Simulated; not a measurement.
# Ti2NCl2 MXene bilayer, AB: dipole of the cell against applied field, fitted and tested on a withheld row

System: Ti2NCl2 MXene bilayer, AB, 4 Cl, 4 Ti and 2 N in the cell. Cell as run: a = 3.199, b = 3.199, c = 32.201 Å, angles 90.0, 90.0, 120.0°, 10 atoms. From the study “Ti2NCl2 MXene bilayer (AB) in a perpendicular field”.

Method: plane-wave DFT, PBE-D3(BJ), built-in PAW; response to a field along the normal, atoms held. The program's warnings: xc potential rough in thin density. There is no gap over 0.03 eV, with or without the field. The first relaxation ran with spin and lost its moment, and the later runs have none; other magnetic states were not tried.

Results; the value marked ? is withheld:

```
applied field (V/Å)  dipole of the cell (e·Å)
              -0.05                   -0.0382
                  0                    0.0000
               0.05                    0.0382
                0.1                    0.0764
                0.2                    0.1528
                0.3                         ?
```

What dipole of the cell should the row at applied field = 0.3 V/Å hold? Fit a suitable law to the other rows.

**Law.** In a weak field the induced dipole is proportional to the field, so the points should lie on a straight line whose intercept is the permanent dipole. In symbols, p = c0 + c1 F, with dipole of the cell in e·Å.

**Fit.** Least squares on 5 rows: the means are 0.06 for F and 0.04584 for the value; the sums about the means are Sxx = 0.037 and Sxy = 0.028268. So c1 = Sxy/Sxx = 0.764 and c0 = 0.04584 − c1 × 0.06 = 0.

```
applied field (V/Å)  computed       fit  computed − fit
              -0.05   -0.0382  -0.03820         0.00000
                  0    0.0000   0.00000         0.00000
               0.05    0.0382   0.03820         0.00000
                0.1    0.0764   0.07640         0.00000
                0.2    0.1528   0.15280         0.00000
```

The slope, 0.764 e Å²/V, is the response of the cell; times 14.40 eV Å it is a polarisability volume α of 11 Å³. Over the cell's area of 8.862 Å², 4πα/A = 15.6 Å, which in a slab model is d (1 − 1/ε).

**Prediction.** At applied field = 0.3 V/Å the law predicts 0.22920 e·Å. The computed value is 0.2292 e·Å, within one unit of its last digit of the prediction. The row lies beyond the fitted rows, so this is an extrapolation. The miss is of the size of the rounding of the printed values.

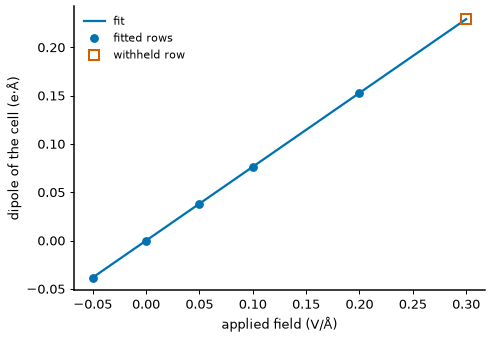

The rows, the fitted law and the withheld row.

Measured cost of this study's runs, whether or not they are used above (PBE-D3(BJ), Ti2NCl2, 10 atoms, k-mesh 18×18×1, cutoff 420 eV), all on 4 threads of Intel Xeon Platinum 8488C (Sapphire Rapids), shared host:

| run | runs | wall time |
| --- | --- | --- |
| SCF, bands and DOS | 2 | 35 to 47 s each |
| SCF and bands | 4 | 23 s each |

[Logs are printed without paths, hosts, clocks, repeated set-up lines and the standing remarks that a program may print on its own settings, such as how far it seeks lower states.]

[Hosts, paths, dates, database ids (printed as entryN), source tags and the programs' standing remarks are cut or masked in the printed files.]

[Maps of the electrostatic potential energy from the program leave out the sawtooth potential of an applied field or a dipole correction, so their vacuum need not be flat; planar profiles and work functions include it.]
